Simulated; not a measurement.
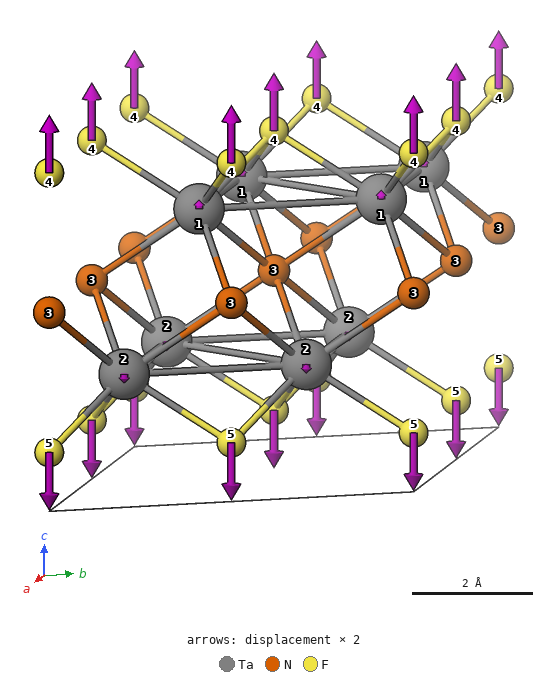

This is a relaxation of a slab of composition Ta$_{2}$NF$_{2}$ (coarse preliminary run). The starting structure is drawn; purple arrows show the displacements (the part carried along by the change of the cell is left out), 2 times their true length.

The picture is a ball-and-stick view of the 2 × 2 repeat of the cell, outlined in the plane, without the vacuum, seen slightly off an axis.

Level of theory: DFT PBE+D3(BJ), scalar-relativistic, plane waves, PAW.

Input
```yaml
crystal:
  lattice:
    - [3.1808, 0.0, 0.0]
    - [-1.5904, 2.7546536044, 0.0]
    - [0.0, 0.0, 34.0]
  atoms:
    - { symbol: Ta, position: [0.3333333333, 0.6666666667, 0.5377239998] }
    - { symbol: Ta, position: [0.6666666667, 0.3333333333, 0.4622760002] }
    - { symbol: "N", position: [0.0, 0.0, 0.5] }
    - { symbol: F, position: [0.0, 0.0, 0.5696931105] }
    - { symbol: F, position: [0.0, 0.0, 0.4303068895] }
  periodic: [true, true, false]
basis:
  ecutwfc: 420
kpoints:
  mp_grid: { grid: [9, 9, 1] }
hamiltonian:
  xc: pbe
  dispersion: d3bj
scf:
  occupations: { method: gaussian, width: 0.1 }
output:
  forces: true
  stress: true
  eigenvalues: true
relax:
  adjacent_minimum: "off"
  f_tol: 0.05
  max_steps: 80
  cell: { stress_2d_tol: 0.02 }
```

**What happened in the run?**

The largest moves relative to the cell and the layer's centre, 0.50 Å, are those of F4 and F5. F4 goes along the normal (+c). By element the largest moves are F 0.50 Å, Ta 0.08 Å. N stays in place. In the plane the drawn cell goes a 6.362 → 5.867 Å (−7.8 %), b 6.362 → 5.867 Å (−7.8 %). Near-neighbour distances that change, for instance: Ta1–Ta1 3.181 → 2.933 Å, Ta1–F4 2.134 → 2.264 Å, Ta1–N3 2.240 → 2.174 Å, Ta1–Ta2 3.155 → 3.210 Å. Among the angles between lasting bonds that change: Ta1–F4–Ta1 96.4° → 80.7°, Ta1–N3–Ta1 90.5° → 84.8°, Ta1–N3–Ta2 89.5° → 95.2°. Over 7 accepted moves (9 points after the start) the energy falls by 2.016 eV per cell of the calculation. The largest force component goes from 3.7 to under 0.0001 eV/Å. The SCF was repeated twice at an unchanged geometry on a basis and grid sized afresh for the cell, which shifted the energy by 12.7 meV per cell of the calculation at most. The run took of the order of 60 core-seconds on a shared host.

Limits of the set-up: the cell has an odd number of electrons but was run without spin polarisation.
